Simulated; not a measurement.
**Os: a failed or faulty run and its cure**

System: Os (P6₃/mmc, 2 atoms in the cell).
Method of run A: DFT, PBEsol, all-electron LAPW.

Text and figures count atoms from 1; the logs count them from 0 in places.

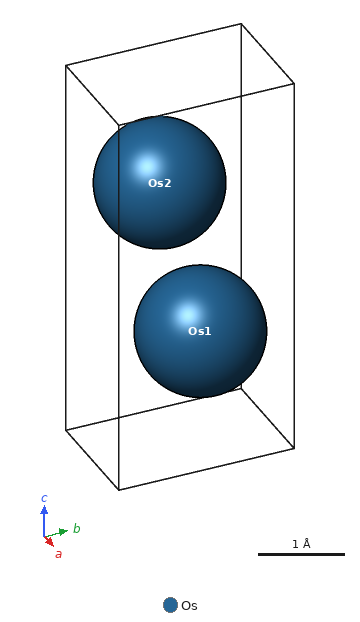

**Figure 1.** The input geometry (spheres-only view of the cell of the calculation, seen slightly off an axis; atoms are numbered from 1 in the order of the input). An atom can appear more than once, as a periodic image.

## The input, run A
```yaml
crystal:
  lattice:
    - [2.7894843286, 0.0, 0.0]
    - [-1.3947421644, 2.415764292, 0.0]
    - [0.0, 0.0, 4.4053549243]
  atoms:
    - { symbol: Os, position: [0.3333333333, 0.6666666667, 0.25] }
    - { symbol: Os, position: [0.6666666667, 0.3333333333, 0.75] }
kpoints:
  mp_grid: { grid: [16, 16, 9] }
scf:
  occupations: { method: fermi_dirac, width: 0.3 }
  n_extra_bands: 0
  max_iter: 100
hamiltonian:
  xc: pbesol
  pseudopotentials: { kind: all_electron, lapw: { basis_error: 0.00025 } }
output:
  forces: true
  stress: true
  eigenvalues: true
```

Command:
```bash
dft run input.yaml --threads 1 --pin off --max-ram 2048MiB --backend cpu --events-out ev --progress --plain --runs-dir out
```

Hardware: 1 thread of Arm Neoverse V2, 24 GiB of memory available, shared host.

## Output (run A)
```
Error: inconsistent input (scf.n_extra_bands, scf.occupations.method): n_bands = 46 leaves no empty band above the 46 bands per channel that the deck's 92 electrons occupy, and the occupations search for the Fermi level (a smearing at a finite width, or tetrahedra): a level found among occupied bands alone can fill a metal as an insulator; raise scf.n_extra_bands until at least 47 bands are solved (omitted, it auto-derives to 58) (see scf.n_extra_bands in the input reference)
```

What should be changed in this input?

Answer. The input was spoiled on purpose: too few bands (`scf.n_extra_bands` and `scf.occupations`). Smearing needs empty bands above the Fermi level. The program refused the input: “inconsistent input (scf.n_extra_bands, scf.occupations.method): n_bands = 46 leaves no empty band above the 46 bands per channel that the deck's 92 electrons occupy, and the occupations search for the Fermi level (a smearing at a finite width, or tetrahedra): a level found among occupied bands alone can fill a metal as an insulator …”

A run of the same system that converges differs from this input as follows (lines with − go, lines with + come):
```diff
-  occupations: { method: fermi_dirac, width: 0.3 }
-  n_extra_bands: 0
-  max_iter: 100
+  occupations: { method: fermi_dirac, width: 0.03 }
```

## Output, shortened to warnings, some set-up lines, iterations and results (run B)
```
Basis set: ecut = 325.2250283667535 eV, 391 PW (Γ), exchange–correlation at level 2
Symmetry: 24 space group operations
k-points: 150 of 2304
Initial density: superposition of atomic densities (chi_scale 0.1, normalization cell)
[...]
SCF iter   1: F=—  HF=-938585.125708 eV  |F-HF|=—  |Δ(HF+E_count)|=         —  Δρ=2.86e-2  dr2=1.08e-1  ethr=1.16e-4  ⟨swp⟩=3.0  Hψ=51714  notcnv=0
SCF iter   2: F=—  HF=-938584.763878 eV  |F-HF|=—  |Δ(HF+E_count)|=   3.62e-1  Δρ=1.10e-2  dr2=2.13e-2  ethr=1.16e-4  ⟨swp⟩=2.2  Hψ=26047  notcnv=0
SCF iter   3: F=—  HF=-938584.748169 eV  |F-HF|=—  |Δ(HF+E_count)|=         —  Δρ=7.76e-3  dr2=1.19e-2  ethr=2.31e-5  ⟨swp⟩=2.0  Hψ=24526  notcnv=0
SCF iter   4: F=—  HF=-938584.746107 eV  |F-HF|=—  |Δ(HF+E_count)|=   2.06e-3  Δρ=4.38e-3  dr2=4.60e-3  ethr=1.29e-5  ⟨swp⟩=2.0  Hψ=24273  notcnv=0
SCF iter   5: F=—  HF=-938584.746175 eV  |F-HF|=—  |Δ(HF+E_count)|=   6.77e-5  Δρ=1.25e-3  dr2=4.55e-4  ethr=4.94e-7  ⟨swp⟩=2.0  Hψ=41417  notcnv=0
SCF iter   6: F=—  HF=-938584.746190 eV  |F-HF|=—  |Δ(HF+E_count)|=   1.54e-5  Δρ=2.84e-4  dr2=1.70e-5  ethr=4.94e-7  ⟨swp⟩=2.0  Hψ=24529  notcnv=0
SCF iter   7: F=—  HF=-938584.746190 eV  |F-HF|=—  |Δ(HF+E_count)|=   6.85e-7  Δρ=6.96e-5  dr2=1.50e-6  ethr=1.84e-8  ⟨swp⟩=2.0  Hψ=24529  notcnv=0
SCF iter   8: F=—  HF=-938584.746189 eV  |F-HF|=—  |Δ(HF+E_count)|=   2.87e-7  Δρ=1.89e-5  dr2=1.07e-7  ethr=1.63e-9  ⟨swp⟩=2.0  Hψ=24529  notcnv=0
SCF iter   9: F=-938584.746189 eV  HF=-938584.746189 eV  |F-HF|=2.91e-9  |Δ(HF+E_count)|=   2.55e-8  Δρ=4.38e-6  dr2=4.56e-9  ethr=1.16e-10  ⟨swp⟩=2.0  Hψ=24529  notcnv=0
SCF 1 converged in 9 iterations: F = -938584.746189 eV  dr2 = 4.56e-9
SCF converged after 9 iterations
Free energy (F): -938584.746189 eV
Harris-Foulkes:  -938584.746189 eV  (|F-HF|=2.91e-9)
Internal energy: -938584.743097 eV  (E = F + TS)
E sigma→0 (E₀):  -938584.744643 eV
Entropy (-TS):   -0.003092 eV (-1.546 meV/atom)
Fermi energy:    30.389428 eV
--- Per-component energies (eV) ---
  E_band       = -10413.391905
  E_kinetic    = 1058214.430811
  E_xc         = -18246.368308
  E_electrostatic = -1978552.805600  (all electrons and nuclei)
  E_smearing   = -0.003092  (= −TS)
  E_closure    = 0.000000  (closes the sum)
  E_atoms      = -938560.931176  (free atoms, spherical and without spin; not in F)
  Σ components = -938584.746189   (vs F -938584.746189, Δ=0.00e0)
  Basis errors (estimates in eV, not in F): energy 6.0e-5 per atom: plane waves 4.8e-5 (2.4e-5 summed), levels above the bands 1.3e-229, relativity 7.5e-9, radial functions 1.2e-5, core shells 6.2e-9; eigenvalues (radial functions only) 1.8e-7; not estimated: angular momenta, meshes, grids; target …
--- Forces (eV/Å), atoms counted from 1 ---
  atom   1  Os     0.00000000     0.00000000    -0.00000000
  atom   2  Os    -0.00000000    -0.00000000     0.00000000
  max |Σ_I F_I| component: 0.00e0 eV/Å
--- Stress (GPa, compression-positive) ---
      -24.045535      -0.000000      -0.000000
        0.000000     -24.045535      -0.000000
       -0.000000      -0.000000     -25.488169
  P = ⅓ Tr σ = -24.5264 GPa (-245.264 kbar)
```

## The two runs side by side

| quantity | run A | run B |
| --- | --- | --- |
| outcome | refused | converged |
| free energy per atom (eV) | – | −469292.3731 |
| pressure (GPa) | – | −24.53 |
| volume per atom (Å³) | – | 14.84 |
| largest force (eV/Å) | – | 0.000 |
| SCF iterations | – | 9 |
| irreducible k-points | – | 150 |
| plane waves at Γ | – | 391 |

Notes on run B: Spin–orbit coupling is left out, which matters for Os. The cell is under a tension of 25 GPa at this level, so it is not at its equilibrium volume.
